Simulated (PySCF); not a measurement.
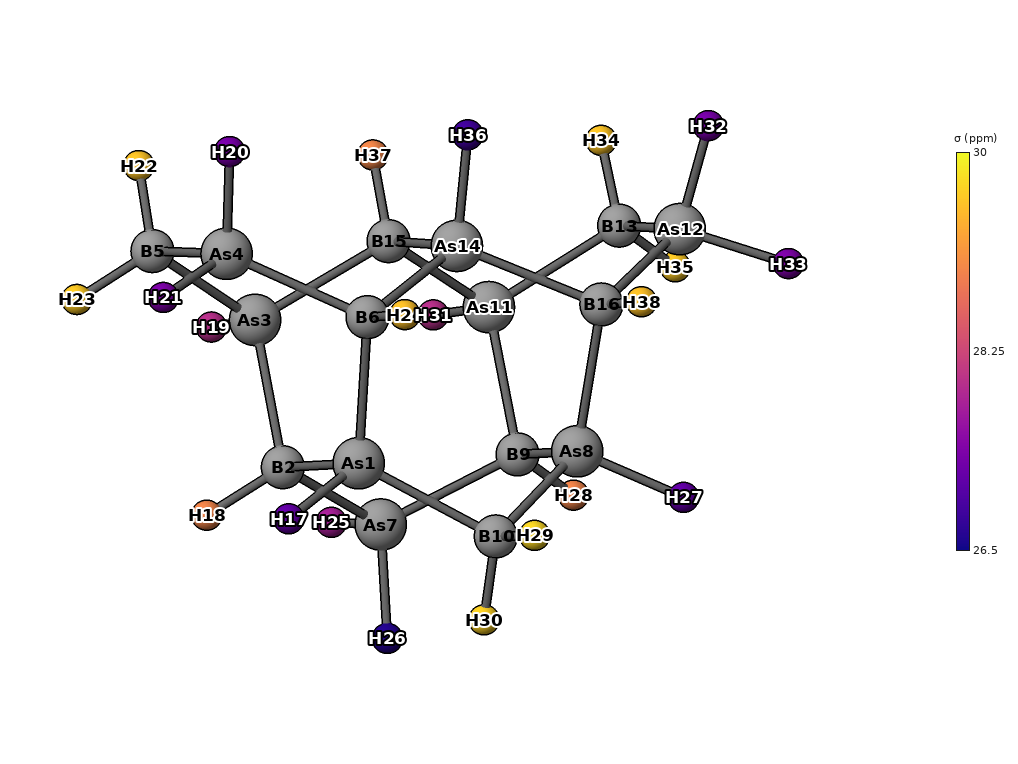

Atoms are coloured by their isotropic NMR shieldings (H only, the others grey). The geometry was computed by an optimisation with GFN2-xTB. No frequency run is at hand to confirm it as a minimum. Level of theory: GIAO KT3/pcSseg-1 NMR shielding, non-relativistic, gas phase (PySCF 2.14.0).

Give the isotropic NMR shieldings of the H atoms atom by atom.

```tsv
atom	σ (ppm)
H17	27.15
H18	28.97
H19	27.98
H20	27.33
H21	27.38
H22	29.56
H23	29.61
H24	29.53
H25	27.79
H26	26.65
H27	27.15
H28	28.97
H29	29.72
H30	29.67
H31	27.98
H32	27.33
H33	27.38
H34	29.56
H35	29.61
H36	26.87
H37	28.98
H38	29.53
```

The geometry is semi-empirical. Around As, B such bond lengths and angles can be off by a tenth of an ångström or more and by several degrees, and values that hang on the shape move with them.

Run time: the KT3/pcSseg-1 NMR shielding run behind this (38 atoms in its input) took 82 s (wall time) on 2 threads of Arm Neoverse N1, with a peak memory of 1.3 GiB. The host was shared with other jobs.
